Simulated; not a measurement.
## CoPb$_{3}$: one change and its effect

System: CoPb$_{3}$ (4 atoms in the cell).
Method of run A: DFT PBEsol, scalar-relativistic, plane waves, PAW, spin-polarised.

The structure was built on a prototype by a generator; it need not be a known phase. Text and figures count atoms from 1; the logs count them from 0 in places.

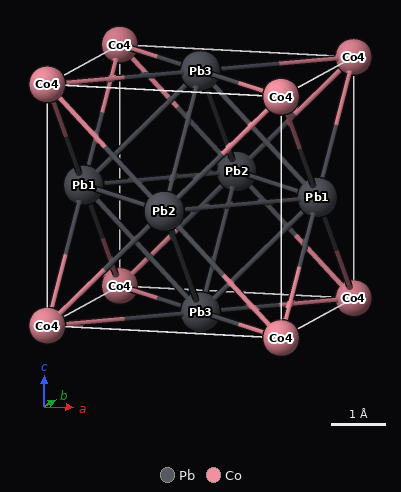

**Figure 1.** The structure (ball-and-stick view of the cell of the calculation, seen slightly off an axis; atoms are numbered from 1 in the order of the input). Near neighbours in the crystal (not all of them lie inside the picture): Pb has 4 Co at 3.26 Å and 8 Pb at 3.26 Å; Co has 12 Pb at 3.26 Å.

**The input, run A**
```yaml
crystal:
  lattice:
    - [4.6069181517, 0.0, 0.0]
    - [0.0, 4.6069181517, 0.0]
    - [0.0, 0.0, 4.6069181517]
  atoms:
    - { symbol: Pb, position: [0.0, 0.5, 0.5] }
    - { symbol: Pb, position: [0.5, 0.0, 0.5] }
    - { symbol: Pb, position: [0.5, 0.5, 0.0] }
    - { symbol: Co, position: [0.0, 0.0, 0.0] }
basis:
  ecutwfc: 420
kpoints:
  mp_grid: { grid: [10, 10, 10] }
hamiltonian:
  xc: pbesol
scf:
  occupations: { method: gaussian, width: 0.1 }
  lower_state_search: "off"
output:
  forces: true
  stress: true
  eigenvalues: true
magnetization:
  spin_polarized: true
  initial_magnetization: 0.0
  spin_locking: { lock_magnetization: hard }
```

Launched with:
```bash
dft run input.yaml --threads 1 --pin off --max-ram 2560MiB --backend cpu --events-out ev --progress --plain --runs-dir out
```

Hardware: 1 thread of Intel Xeon (Granite Rapids), 64 GiB of memory available, shared host.

**Output, shortened to warnings, some set-up lines, iterations and results (run A)**
```
Warning: output.stress: scf.convergence.dr2_threshold = 1e-7 eV (the SCF's general default) is looser than the 4e-10 eV advised for a printed stress (1e-10 eV for each atom of the cell: 4). What an SCF threshold leaves in a stress goes as its square root, and in the free energy as the threshold itself, and one threshold admits the most on a small cell: of the crystals measured, under no hybrid …
Basis set: ecut = 420 eV, 1935 PW (Γ), exchange–correlation on 64×64×64 points (8 copies of the dense FFT grid, shifted against one another)
Symmetry: 48 space group operations
k-points: 56 of 1000
Initial density: superposition of atomic densities (chi_scale 0.1, normalization cell, long waves kept (reshape's long-wave potential 0.00 eV rms))
[...]
SCF iter   1: F=—  HF=-40368.209650 eV  |F-HF|=—  |Δ(HF+E_count)|=         —  Δρ=1.51e-1 (↑1.51e-1 ↓1.51e-1)  dr2=8.80e1  dr2_m=0.00e0  M=0.000 μB ∫|m|=0.000 μB  β_m=0.30  …
SCF iter   2: F=—  HF=-40357.422640 eV  |F-HF|=—  |Δ(HF+E_count)|=    1.08e1  Δρ=7.16e-2 (↑7.16e-2 ↓7.16e-2)  dr2=8.63e0  dr2_m=0.00e0  M=0.000 μB ∫|m|=0.000 μB  β_m=0.26  …
SCF iter   3: F=—  HF=-40356.690566 eV  |F-HF|=—  |Δ(HF+E_count)|=   7.32e-1  Δρ=4.19e-2 (↑4.19e-2 ↓4.19e-2)  dr2=1.38e1  dr2_m=0.00e0  M=0.000 μB ∫|m|=0.000 μB  β_m=0.14  …
SCF iter   4: F=—  HF=-40356.366436 eV  |F-HF|=—  |Δ(HF+E_count)|=   3.24e-1  Δρ=9.72e-2 (↑9.72e-2 ↓9.72e-2)  dr2=2.62e1  dr2_m=0.00e0  M=0.000 μB ∫|m|=0.000 μB  β_m=0.49  …
SCF iter   5: F=—  HF=-40355.380885 eV  |F-HF|=—  |Δ(HF+E_count)|=   9.86e-1  Δρ=7.80e-3 (↑7.80e-3 ↓7.80e-3)  dr2=8.23e-1  dr2_m=0.00e0  M=0.000 μB ∫|m|=0.000 μB  β_m=0.60  …
SCF iter   6: F=—  HF=-40355.322339 eV  |F-HF|=—  |Δ(HF+E_count)|=   5.85e-2  Δρ=1.36e-2 (↑1.36e-2 ↓1.36e-2)  dr2=8.79e-1  dr2_m=0.00e0  M=0.000 μB ∫|m|=0.000 μB  β_m=0.64  …
SCF iter   7: F=—  HF=-40355.288496 eV  |F-HF|=—  |Δ(HF+E_count)|=   3.38e-2  Δρ=9.41e-3 (↑9.41e-3 ↓9.41e-3)  dr2=3.54e-1  dr2_m=0.00e0  M=0.000 μB ∫|m|=0.000 μB  β_m=0.82  …
SCF iter   8: F=—  HF=-40355.274670 eV  |F-HF|=—  |Δ(HF+E_count)|=   1.38e-2  Δρ=3.48e-3 (↑3.48e-3 ↓3.48e-3)  dr2=4.63e-2  dr2_m=0.00e0  M=0.000 μB ∫|m|=0.000 μB  β_m=0.91  …
SCF iter   9: F=—  HF=-40355.272878 eV  |F-HF|=—  |Δ(HF+E_count)|=   1.79e-3  Δρ=1.02e-3 (↑1.02e-3 ↓1.02e-3)  dr2=4.48e-3  dr2_m=0.00e0  M=0.000 μB ∫|m|=0.000 μB  β_m=0.96  …
SCF iter  10: F=—  HF=-40355.272677 eV  |F-HF|=—  |Δ(HF+E_count)|=   2.00e-4  Δρ=4.92e-4 (↑4.92e-4 ↓4.92e-4)  dr2=8.96e-4  dr2_m=0.00e0  M=0.000 μB ∫|m|=0.000 μB  β_m=0.98  …
SCF iter  11: F=—  HF=-40355.272640 eV  |F-HF|=—  |Δ(HF+E_count)|=   3.70e-5  Δρ=4.04e-5 (↑4.04e-5 ↓4.04e-5)  dr2=6.77e-6  dr2_m=0.00e0  M=0.000 μB ∫|m|=0.000 μB  β_m=0.99  …
SCF iter  12: F=—  HF=-40355.272634 eV  |F-HF|=—  |Δ(HF+E_count)|=   5.96e-6  Δρ=1.10e-5 (↑1.10e-5 ↓1.10e-5)  dr2=3.30e-7  dr2_m=0.00e0  M=0.000 μB ∫|m|=0.000 μB  β_m=0.99  …
SCF iter  13: F=-40355.272634 eV  HF=-40355.272634 eV  |F-HF|=2.50e-8  |Δ(HF+E_count)|=   2.33e-8  Δρ=2.95e-6 (↑2.95e-6 ↓2.95e-6)  dr2=2.85e-8  dr2_m=0.00e0  M=0.000 μB …
SCF 1 converged in 13 iterations: F = -40355.272634 eV  dr2 = 2.85e-8
SCF converged after 13 iterations
Stability checked in part: among states of this total moment the steps that led to this state did not find it unstable. No probe was made; neither looks for a lower state of another moment (fixed_total_moment; see scf.lower_state_search)
Magnetization: 0.0000 μB (29.5000 up, 29.5000 down)
Absolute magnetization: 0.0000 μB (∫|ρ↑−ρ↓|)
Spin contamination: 0.0000 ħ² per cell (⟨S²⟩ above its minimum at these occupations)
Per-site moments (μB) at R_I (Å): [(0.0, 1.3437530144933671), (0.0, 1.3437530144933671), (0.0, 1.3437530144933671), (0.0, 1.3437530144933671)]
Free energy (F): -40355.272634 eV
Harris-Foulkes:  -40355.272634 eV  (|F-HF|=2.50e-8)
Internal energy: -40355.242604 eV  (E = F + TS)
E sigma→0 (E₀):  -40355.257619 eV
Entropy (-TS):   -0.030030 eV (-7.508 meV/atom)
Fermi energy:    12.072231 (↑ 12.072231, ↓ 12.072231) eV
--- Per-component energies (eV) ---
  E_band       = -390.708199
  E_kinetic    = 1321.428021
  E_local      = -6614.949634  (includes V_loc(G=0)·N_el)
  E_nonlocal   = 1525.134561
  E_hartree    = 2743.890505
  E_xc         = -811.820903
  E_vxc        = -598.923990  (∫ρ·V_xc dr)
  E_paw        = -32259.865948  (= ΣΔE_a)
  E_vpaw       = -1511.165861  (= ΣTr[D̂ρ^β])
  E_aug_tail   = 0.000203  (compensation charges beyond the density's cutoff)
  E_ewald      = -6259.434177
  E_core_change = 0.374769  (= ΣΔE_core)
  E_smearing   = -0.030030  (= −TS)
  E_closure    = 0.000000  (closes the sum)
  Σ components = -40355.272634   (vs F -40355.272634, Δ=0.00e0)
--- Forces (eV/Å), atoms counted from 1 ---
  atom   1  Pb     0.00000000    -0.00000000     0.00000000
  atom   2  Pb    -0.00000000    -0.00000000    -0.00000000
  atom   3  Pb     0.00000000    -0.00000000    -0.00000000
  atom   4  Co    -0.00000000    -0.00000000     0.00000000
  max |Σ_I F_I| component: 3.63e-29 eV/Å
--- Stress (GPa, compression-positive) ---
       -1.388740      -0.000000       0.000000
       -0.000000      -1.388740      -0.000000
        0.000000       0.000000      -1.388740
  P = ⅓ Tr σ = -1.3887 GPa (-13.887 kbar)
```

Run B used a changed input.

**The two runs side by side**

| quantity | run A | run B |
| --- | --- | --- |
| outcome | converged | converged |
| free energy per atom (eV) | −10088.8182 | −10088.8430 |
| energy per atom, smearing taken to zero (eV) | −10088.8144 | −10088.8397 |
| gap on the mesh (eV) | 0.00 | 0.00 |
| net moment of the cell (μB) | 0.00 | 0.75 |
| absolute moment of the cell (μB) | 0.00 | 1.43 |
| pressure (GPa) | −1.39 | −0.83 |
| largest force (eV/Å) | 0.000 | 0.000 |
| SCF iterations | 13 | 18 |
| irreducible k-points | 56 | 56 |
| plane waves at Γ | 1935 | 1935 |
| wall time (shared host) | 7.6 s | 17 s |

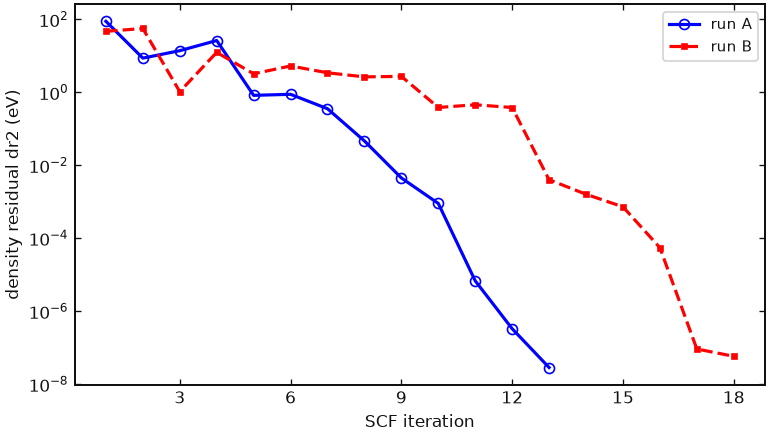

**Figure 2.** Convergence of the two runs: density residual dr2 against the SCF iteration. Run A takes 13 iterations in all, and run B takes 18.

Which change of the input explains these differences?

The change (lines with − go, lines with + come):
```diff
-  initial_magnetization: 0.0
+  initial_magnetization: 0.75
```

The total moment is fixed by the input in run A and run B, so the state need not be the lowest. With the same functional and potentials, run B lies 24.9 meV per atom lower. The net moment of the cell goes from 0.00 to 0.75 μB. The pressure goes from −1.39 to −0.83 GPa. The SCF takes 18 iterations against 13. On the same kind of shared host run B took about 2.3 times as long.

**Output, shortened to warnings, some set-up lines, iterations and results (run B)**
```
Warning: output.stress: scf.convergence.dr2_threshold = 1e-7 eV (the SCF's general default) is looser than the 4e-10 eV advised for a printed stress (1e-10 eV for each atom of the cell: 4). What an SCF threshold leaves in a stress goes as its square root, and in the free energy as the threshold itself, and one threshold admits the most on a small cell: of the crystals measured, under no hybrid …
Basis set: ecut = 420 eV, 1935 PW (Γ), exchange–correlation on 64×64×64 points (8 copies of the dense FFT grid, shifted against one another)
Symmetry: 48 space group operations
k-points: 56 of 1000
Initial density: superposition of atomic densities (chi_scale 0.1, normalization cell)
[...]
SCF iter   1: F=—  HF=-40359.441414 eV  |F-HF|=—  |Δ(HF+E_count)|=         —  Δρ=1.12e-1 (↑1.05e-1 ↓1.12e-1)  dr2=4.68e1  dr2_m=4.85e-2  M=0.750 μB ∫|m|=0.750 μB  β_m=0.30  …
SCF iter   2: F=—  HF=-40358.339841 eV  |F-HF|=—  |Δ(HF+E_count)|=    1.10e0  Δρ=1.62e-1 (↑1.21e-1 ↓1.62e-1)  dr2=5.60e1  dr2_m=4.16e-1  M=0.750 μB ∫|m|=0.750 μB  β_m=0.17  …
SCF iter   3: F=—  HF=-40355.635811 eV  |F-HF|=—  |Δ(HF+E_count)|=    2.70e0  Δρ=2.24e-2 (↑1.83e-2 ↓2.24e-2)  dr2=1.04e0  dr2_m=2.29e-1  M=0.750 μB ∫|m|=0.750 μB  β_m=0.61  …
SCF iter   4: F=—  HF=-40356.052052 eV  |F-HF|=—  |Δ(HF+E_count)|=   4.16e-1  Δρ=5.64e-2 (↑5.64e-2 ↓4.57e-2)  dr2=1.24e1  dr2_m=3.20e-2  M=0.750 μB ∫|m|=0.750 μB  β_m=0.52  …
SCF iter   5: F=—  HF=-40355.473547 eV  |F-HF|=—  |Δ(HF+E_count)|=   5.79e-1  Δρ=3.65e-2 (↑3.65e-2 ↓1.12e-2)  dr2=3.21e0  dr2_m=1.60e-1  M=0.750 μB ∫|m|=0.750 μB  β_m=0.37  …
[... 9 lines ...]
SCF iter  15: F=—  HF=-40355.372228 eV  |F-HF|=—  |Δ(HF+E_count)|=   3.64e-5  Δρ=5.59e-4 (↑3.48e-4 ↓5.59e-4)  dr2=7.24e-4  dr2_m=1.03e-5  M=0.750 μB ∫|m|=1.429 μB  β_m=0.96  …
SCF iter  16: F=—  HF=-40355.372194 eV  |F-HF|=—  |Δ(HF+E_count)|=   3.31e-5  Δρ=1.39e-4 (↑1.27e-4 ↓1.39e-4)  dr2=5.50e-5  dr2_m=6.70e-7  M=0.750 μB ∫|m|=1.428 μB  β_m=0.98  …
SCF iter  17: F=—  HF=-40355.372190 eV  |F-HF|=—  |Δ(HF+E_count)|=   4.44e-6  Δρ=1.53e-5 (↑1.53e-5 ↓7.98e-6)  dr2=9.19e-8  dr2_m=9.68e-8  M=0.750 μB ∫|m|=1.426 μB  β_m=0.98  …
SCF iter  18: F=-40355.372190 eV  HF=-40355.372190 eV  |F-HF|=4.40e-8  |Δ(HF+E_count)|=   2.37e-9  Δρ=4.68e-6 (↑2.99e-6 ↓4.68e-6)  dr2=5.78e-8  dr2_m=1.16e-9  M=0.750 μB …
SCF 1 converged in 18 iterations: F = -40355.372190 eV  dr2 = 5.78e-8
SCF converged after 18 iterations
Stability checked in part: among states of this total moment the steps that led to this state did not find it unstable. No probe was made; neither looks for a lower state of another moment (fixed_total_moment; see scf.lower_state_search)
Magnetization: 0.7500 μB (29.8750 up, 29.1250 down)
Absolute magnetization: 1.4259 μB (∫|ρ↑−ρ↓|, with the PAW one-centre terms)
Spin contamination: 0.1718 ħ² per cell (⟨S²⟩ above its minimum at these occupations)
Per-site moments (μB) at R_I (Å): [(-0.057470659671292, 1.3437530144933671), (-0.057470659671291786, 1.3437530144933671), (-0.057470659671291766, 1.3437530144933671), (1.0814214962645976, 1.3437530144933671)]
Free energy (F): -40355.372190 eV
Harris-Foulkes:  -40355.372190 eV  (|F-HF|=4.40e-8)
Internal energy: -40355.345046 eV  (E = F + TS)
E sigma→0 (E₀):  -40355.358618 eV
Entropy (-TS):   -0.027144 eV (-6.786 meV/atom)
Fermi energy:    12.108608 (↑ 11.915463, ↓ 12.301753) eV
--- Per-component energies (eV) ---
  E_band       = -392.383896
  E_kinetic    = 1321.150912
  E_local      = -6612.971718  (includes V_loc(G=0)·N_el)
  E_nonlocal   = 1525.120606
  E_hartree    = 2742.176007
  E_xc         = -811.865449
  E_vxc        = -598.977690  (∫ρ·V_xc dr)
  E_paw        = -32259.896203  (= ΣΔE_a)
  E_vpaw       = -1511.042586  (= ΣTr[D̂ρ^β])
  E_aug_tail   = 0.000206  (compensation charges beyond the density's cutoff)
  E_ewald      = -6259.434177
  E_core_change = 0.374769  (= ΣΔE_core)
  E_smearing   = -0.027144  (= −TS)
  E_closure    = 0.000000  (closes the sum)
  Σ components = -40355.372190   (vs F -40355.372190, Δ=0.00e0)
--- Forces (eV/Å), atoms counted from 1 ---
  atom   1  Pb     0.00000000     0.00000000     0.00000000
  atom   2  Pb     0.00000000    -0.00000000     0.00000000
  atom   3  Pb     0.00000000     0.00000000    -0.00000000
  atom   4  Co    -0.00000000     0.00000000     0.00000000
  max |Σ_I F_I| component: 9.86e-29 eV/Å
--- Stress (GPa, compression-positive) ---
       -0.826795       0.000000       0.000000
       -0.000000      -0.826795       0.000000
        0.000000      -0.000000      -0.826795
  P = ⅓ Tr σ = -0.8268 GPa (-8.268 kbar)
```

For both runs: Warnings: the SCF threshold is looser than advised for the printed stress. Spin–orbit coupling is left out, which matters for Pb.
